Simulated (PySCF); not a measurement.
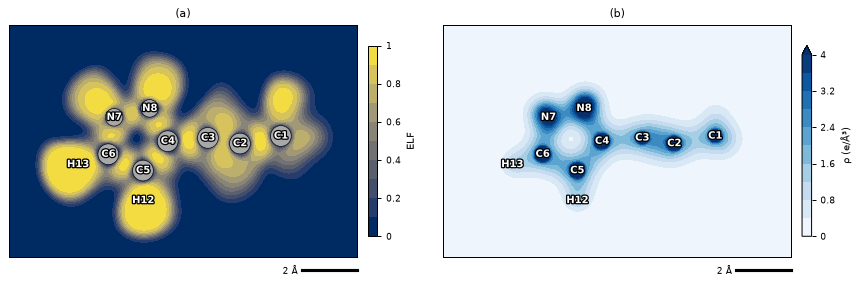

C6H5N2 (SMILES CC#Cc1ccn[n-]1) (charge −1). (a) ELF; (b) total electron density on the plane of atoms C4, C5 and C6. Grey discs cover the atomic cores in the ELF map.

Geometry: GFN2-xTB, normal-mode sample at 600 K.

Theory: PySCF 2.14.0, PBE0/pcSseg-1, SCF density, gas phase, non-relativistic.

```xyz
13

C    -3.1645    0.2993    0.1004
C    -1.6562    0.2139   -0.1541
C    -0.5557   -0.2192   -0.1324
C     0.8994   -0.3396    0.0650
C     1.9870    0.5031   -0.1577
C     3.1052   -0.2965    0.0426
N     2.6408   -1.4822    0.5505
N     1.3126   -1.5894    0.4024
H    -3.3815    1.1794    0.6674
H    -3.3821   -0.5238    0.7949
H    -3.8294    0.3372   -0.8048
H     2.1918    1.4822   -0.6325
H     4.2576   -0.0892    0.2397
```

Q: What does the map show?

A: The section cuts through C, N and H sites. C–C (1.18 Å): ρ at the midpoint is about 2.8 e/Å³; the ELF peaks at about 0.85 between the atoms: a short, multiple covalent bond. N–N (1.34 Å): ρ at the midpoint is about 2.5 e/Å³; the ELF peaks at about 0.90 between the atoms; localised, covalent bonding. C–N (1.36 Å): ρ at the midpoint is about 2.4 e/Å³; the ELF peaks at about 0.90 between the atoms (a covalent bond). The ELF also peaks beside N7 and N8, away from the bonds: lone-pair regions.

Time and hardware: the PBE0/pcSseg-1 NMR shielding run behind this (13 atoms in its input) took 26 s (wall time) on one thread (processor not recorded).
